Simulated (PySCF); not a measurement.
## Electronic structure of C6H13FSi2 in real space

Input

```
{"job": {"kind": "nmr", "xc": "PBE0", "basis": "pcSseg-1"}, "charge": 0, "multiplicity": 1}
C     -4.053154     1.078412    -0.612123
C     -2.773349     0.981338    -0.286234
Si    -1.675655    -0.490950    -0.705095
Si    -0.439793    -1.425658     1.049777
C      0.814048    -0.165140     0.283758
C      2.283708    -0.564859     0.222135
C      3.173812     0.535364    -0.348358
C      0.151072     0.075039    -1.091921
F      0.663998    -0.817321    -2.032379
H     -4.551409     0.306056    -1.175356
H     -4.661670     1.928157    -0.342158
H     -2.328086     1.787750     0.285280
H     -2.241578    -1.219715    -1.846101
H      0.027898    -2.809746     0.933627
H     -0.692966    -1.177006     2.475191
H      0.742730     0.781919     0.831555
H      2.620414    -0.817112     1.231541
H      2.383444    -1.461506    -0.392670
H      3.085335     1.446823     0.241272
H      2.891537     0.757585    -1.374414
H      4.216109     0.223297    -0.344196
H      0.353144     1.066661    -1.507413
```

Run with:

```sh
OMP_NUM_THREADS=1 python probes_run.py task.json out
```

Geometry: GFN2-xTB.

Theory: PBE0/pcSseg-1, SCF density, gas phase, non-relativistic (PySCF 2.14.0).

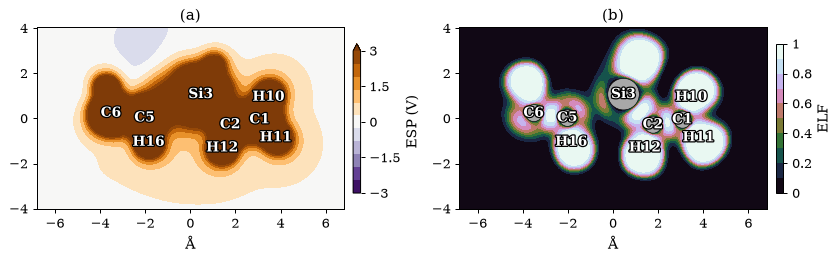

Figure 1. (a) electrostatic potential; (b) ELF on the plane of atoms C2, C1 and H11. Grey discs cover the atomic cores in the ELF map.

### Interpret the plot.

- Atoms in the plane: C, Si and H.
- C–C (1.32 Å): the ELF peaks at about 0.95 between the atoms (a short, multiple covalent bond).
- C–Si (1.88 Å): the ELF peaks at about 0.95 between the atoms; a covalent bond.
- C–H (1.08 Å): the ELF climbs to about 1 towards the hydrogen, as it does in any bond to H (a covalent bond by its length).
- C–C (1.52 Å): the ELF peaks at about 0.95 between the atoms: a covalent bond.
- In this plane, outside the dense part of the molecule, the potential is most negative (−0.4 V) near F9, which lies off the plane.

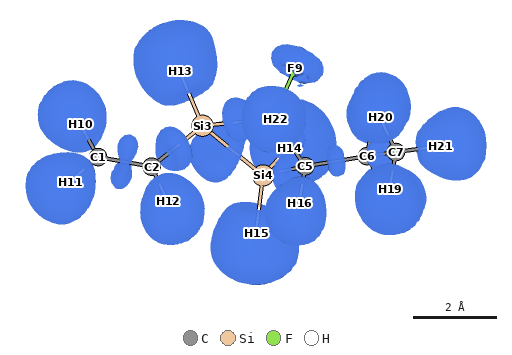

Figure 2. Isosurface of the electron localisation function at 0.85 (blue), seen from one side. Core shells and regions of very low density are left out.

### Identify the bonds, lone pairs and shells in this picture.

At this value the surface marks out four regions between bonded C–C atoms (shared pairs), three regions between bonded C–Si atoms (shared pairs), one region between bonded Si–Si atoms (shared pairs), 13 regions around hydrogen nuclei and one region wrapped around F (its lone pairs, merged into a ring or cap).


 C–F (1.39 Å): the ELF peaks at about 0.85 between the atoms: a polar covalent bond.

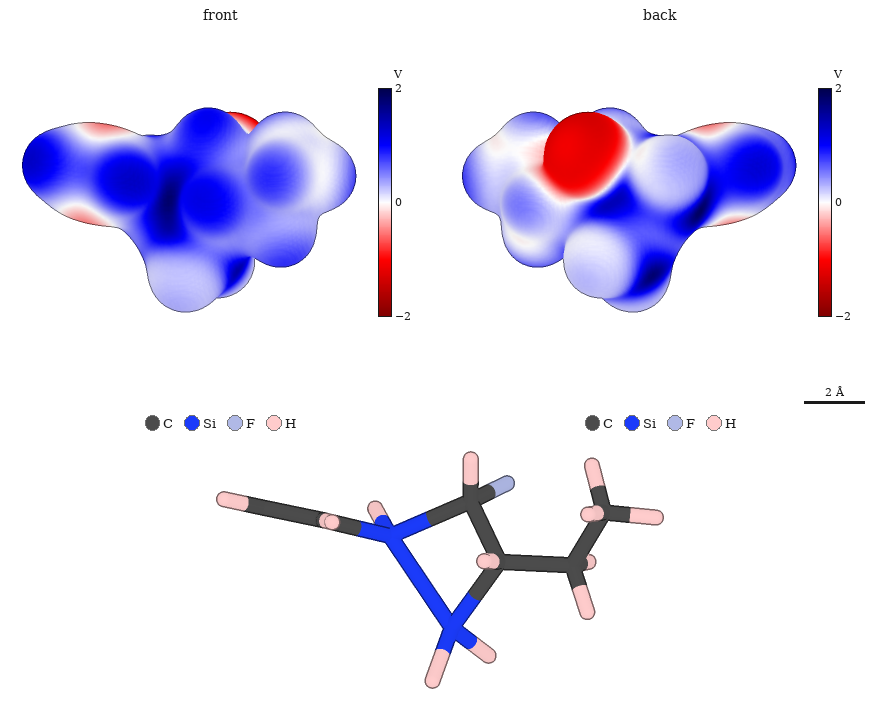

Figure 3. The molecular electrostatic potential painted on the density surface at 0.004 e/bohr³, seen from the front and from behind; red is negative and blue positive. The bare structure is drawn below in the same view.

### Which sites attract a positive test charge, and which a negative one?

A positive charge is drawn to the negative regions and a negative charge to the positive ones. The most negative region (about −1.3 V) lies over F9, the most positive (about +1.8 V) over Si3 and Si4.

### How polar is the molecule by this calculation?

Its dipole moment is 2.00 D.

Cost: the PBE0/pcSseg-1 NMR shielding run behind this (22 atoms in its input) needed 2 min on one thread of Arm Neoverse N1, with a peak memory of 1.1 GiB. The host was shared with other jobs.
